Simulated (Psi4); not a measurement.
## Single-point calculation of MgH

System: MgH, multiplicity 4, SMILES [MgH].
Method: M06-L/6-311G**, UKS (Psi4 1.11).

The run did not end well. The geometry is that of the parent species in another charge or spin state. The geometry comes from this level: PBE0-D4/def2-TZVP.

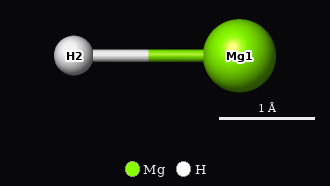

The structure as given in the input (ball-and-stick view, seen on its broad side; atoms are numbered from 1 in the order of the input). Sticks mark near contacts. Bond lengths as drawn: H–Mg 1.74 Å.

The input (job.in):
```
memory 1600 MB

molecule geom {
  0 4
  Mg    -0.742670     0.243830    -0.385720
  H      0.742670    -0.243830     0.385720
  symmetry c1
}

set reference uks
set puream true
set scf_type pk
set dft_radial_points 99
set dft_spherical_points 590
set maxiter 150
set level_shift 0.3
set level_shift_cutoff 1e-09
set d_convergence 1e-06

result, w = energy('m06-l/6-311G**', return_wfn=True)
```

Command:
```bash
psi4 job.in job.out -n 1
```

Log:
```
Psi4 1.11 release

   => Loading Basis Set <=

    Name: 6-311G**
    Role: ORBITAL
    Keyword: BASIS

         ---------------------------------------------------------
                                   SCF
                              UKS Reference
                        1 Threads,   1525 MiB Core
         ---------------------------------------------------------

  ==> Geometry <==

    Molecular point group: c1
    Full point group: C_inf_v

    Geometry (in Angstrom), charge = 0, multiplicity = 4:

       Center              X                  Y                   Z               Mass
    ------------   -----------------  -----------------  -----------------  -----------------
         MG           0.000000000000    -0.000000000000    -0.070298545677    23.985041697000
         H           -0.000000000000     0.000000000000     1.673022097464     1.007825032230

  Running in c1 symmetry.

  Rotational constants: A = ************  B =      5.73499  C =      5.73499 [cm^-1]
  Rotational constants: A = ************  B = 171930.57207  C = 171930.57207 [MHz]
  Nuclear repulsion =    3.642546512040596

  Charge       = 0
  Multiplicity = 4
  Electrons    = 13
  Nalpha       = 8
  Nbeta        = 5

  ==> Algorithm <==

  SCF Algorithm Type is PK.
  DIIS enabled.
  MOM disabled.
  Fractional occupation disabled.
  Guess Type is SAD.
  Energy threshold   = 1.00e-06
  Density threshold  = 1.00e-06
  Integral threshold = 1.00e-12

  ==> Primary Basis <==

  Basis Set: 6-311G**
    Blend: 6-311G**
    Number of shells: 16
    Number of basis functions: 32
    Number of Cartesian functions: 33
    Spherical Harmonics?: true
    Max angular momentum: 2

  ==> DFT Potential <==

   => LibXC <=

    Version 7.1.2

   => Composite Functional: M06-L <=

    M06-L Meta-GGA XC Functional

    Deriv               =              1
    GGA                 =           TRUE
    Meta                =           TRUE

    Exchange Hybrid     =          FALSE
    MP2 Hybrid          =          FALSE

   => Exchange Functionals <=

    1.0000   XC_MGGA_X_M06_L

   => Correlation Functionals <=

    1.0000   XC_MGGA_C_M06_L

   => LibXC Density Thresholds  <==

    XC_MGGA_C_M06_L:  1.00E-12
    XC_MGGA_X_M06_L:  1.00E-15

   => Molecular Quadrature <=

    Radial Scheme          =       TREUTLER
    Pruning Scheme         =           NONE
    Nuclear Scheme         =       TREUTLER

    Blocking Scheme        =         OCTREE
    BS radius alpha        =              1
    Pruning alpha          =              1
    Radial Points          =             99
    Spherical Points       =            590
    Total Points           =         111341
    Total Blocks           =            924
    Max Points             =            256
    Max Functions          =             32
    Weights Tolerance      =       1.00E-15

  ==> Integral Setup <==

  Using in-core PK algorithm.
   Calculation information:
      Number of atoms:                   2
      Number of AO shells:              16
      Number of primitives:             29
      Number of atomic orbitals:        33
      Number of basis functions:        32

      Integral cutoff                 1.00e-12
      Number of threads:                 1

  Performing in-core PK
  Using 279312 doubles for integral storage.
  We computed 9316 shell quartets total.
  Whereas there are 9316 unique shell quartets.

  ==> DiskJK: Disk-Based J/K Matrices <==

    J tasked:                  Yes
    K tasked:                   No
    wK tasked:                  No
    Memory [MiB]:              917
    Schwarz Cutoff:          1E-12

  Cached 100.0% of DFT collocation blocks in 0.221 [GiB].

  Minimum eigenvalue in the overlap matrix is 4.1434145201E-02.
  Reciprocal condition number of the overlap matrix is 1.0590296521E-02.
    Using symmetric orthogonalization.

  ==> Pre-Iterations <==

  SCF Guess: Superposition of Atomic Densities via on-the-fly atomic UHF (no occupation information).

   -------------------------
    Irrep   Nso     Nmo
   -------------------------
     A         32      32
   -------------------------
    Total      32      32
   -------------------------

  ==> Iterations <==

                        Total Energy        Delta E     RMS |[F,P]|

   @UKS iter SAD:  -200.30881718623473   -2.00309e+02   0.00000e+00
   @UKS iter   1:  -200.40257684064699   -9.37597e-02   1.10317e-02 DIIS/ADIIS/SHIFT
   @UKS iter   2:  -200.41911336961812   -1.65365e-02   5.77394e-03 DIIS/ADIIS/SHIFT
   @UKS iter   3:  -200.42324167841531   -4.12831e-03   4.13274e-04 DIIS/ADIIS/SHIFT
   @UKS iter   4:  -200.42339287915604   -1.51201e-04   2.08123e-04 DIIS/ADIIS/SHIFT
   @UKS iter   5:  -200.42344078945325   -4.79103e-05   1.90668e-04 DIIS/ADIIS/SHIFT
   @UKS iter   6:  -200.42345934086649   -1.85514e-05   1.73944e-04 DIIS/ADIIS/SHIFT
   @UKS iter   7:  -200.42347060367089   -1.12628e-05   1.65952e-04 DIIS/ADIIS/SHIFT
   @UKS iter   8:  -200.42347669876258   -6.09509e-06   2.34459e-04 DIIS/ADIIS/SHIFT
   @UKS iter   9:  -200.42347878633024   -2.08757e-06   1.76278e-04 DIIS/ADIIS/SHIFT
[... 131 lines of further cycles ...]
   @UKS iter 141:  -200.42348255341381   -1.51261e-06   1.29328e-04 DIIS/ADIIS/SHIFT
   @UKS iter 142:  -200.42348216888342    3.84530e-07   1.98083e-04 DIIS/ADIIS/SHIFT
   @UKS iter 143:  -200.42348215270908    1.61743e-08   1.44287e-04 DIIS/ADIIS/SHIFT
   @UKS iter 144:  -200.42348189466168    2.58047e-07   2.01766e-04 DIIS/ADIIS/SHIFT
   @UKS iter 145:  -200.42348260772269   -7.13061e-07   1.13218e-04 DIIS/ADIIS/SHIFT
   @UKS iter 146:  -200.42347887033387    3.73739e-06   1.79766e-04 DIIS/ADIIS/SHIFT
   @UKS iter 147:  -200.42348114090848   -2.27057e-06   2.25815e-04 DIIS/ADIIS/SHIFT
   @UKS iter 148:  -200.42348224776313   -1.10685e-06   1.55276e-04 DIIS/ADIIS/SHIFT
   @UKS iter 149:  -200.42348266425279   -4.16490e-07   1.15873e-04 DIIS/ADIIS/SHIFT
   @UKS iter 150:  -200.42348279294833   -1.28696e-07   9.35671e-05 DIIS/SHIFT

PsiException: Could not converge SCF iterations in 150 iterations.

  Failed to converge.

psi4.driver.p4util.exceptions.SCFConvergenceError: Could not converge SCF iterations in 150 iterations.

Printing out the relevant lines from the Psithon --> Python processed input file:
    core.set_global_option("DFT_SPHERICAL_POINTS", 590)
    core.set_global_option("MAXITER", 150)
    core.set_global_option("LEVEL_SHIFT", 0.3)
    core.set_global_option("LEVEL_SHIFT_CUTOFF", 1e-09)
    core.set_global_option("D_CONVERGENCE", 1e-06)
--> result, w = energy('m06-l/6-311G**', return_wfn=True)

!-------------------------------------------------------!
!                                                       !
!  Could not converge SCF iterations in 150 iterations. !
!                                                       !
!-------------------------------------------------------!

    Psi4 run time: 0:00:49.95
```

Outcome:

```json
{"quantity": "outcome", "value": "not converged"}
{"quantity": "hardware", "value": "1 thread of Intel Xeon @ 2.70GHz, 189 GiB of memory available, shared host"}
{"quantity": "wall time", "value": "52 s"}
{"quantity": "peak memory", "value": "0.44 GiB"}
```

What went wrong:

The run did not converge: “Could not converge SCF iterations in 150 iterations.” Its last values are not results. The record of the run, not the program, notes: occupations held by overlap or a lasting level shift; may not be the lowest state.
